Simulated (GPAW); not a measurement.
# Bands of TlSe along high-symmetry lines

A single layer of TlSe with a hexagonal cell, 5.4 Å from its lowest to its highest nuclei, a = 4.047 Å in the plane. The bands below were taken from an LDA calculation by GPAW (a plane-wave cutoff of 450 eV). Dots are the computed points. Zero is the top of the valence band.

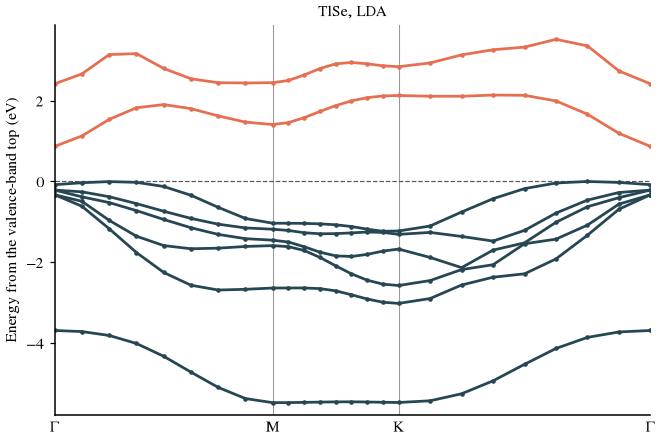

On the lines shown, the highest filled state is between Γ and K (about 25 % of the way from Γ), the lowest empty one at Γ. The gap between them is 0.87 eV and indirect; the smallest vertical gap is 0.95 eV, at Γ. Another maximum, between Γ and M (about 25 % of the way from Γ), lies only 3 meV lower. The top valence bands (5 of them) reach down to −3.0 eV. A gap of 0.7 eV parts them from the next set. Spin–orbit coupling is left out.

Wall times in the study that this comes from, which may hold more runs than are used here (GPAW, LDA, TlSe, 4 atoms, cutoff 450 eV), all on 8 MPI ranks of Arm Neoverse N1, shared host:

| run | k-mesh | wall time |
| --- | --- | --- |
| SCF | 9×9×1 | 11 s |
| bands | – | 16 s |

Each time is that of one step. Some steps read the files of earlier runs, which need not all be listed here.
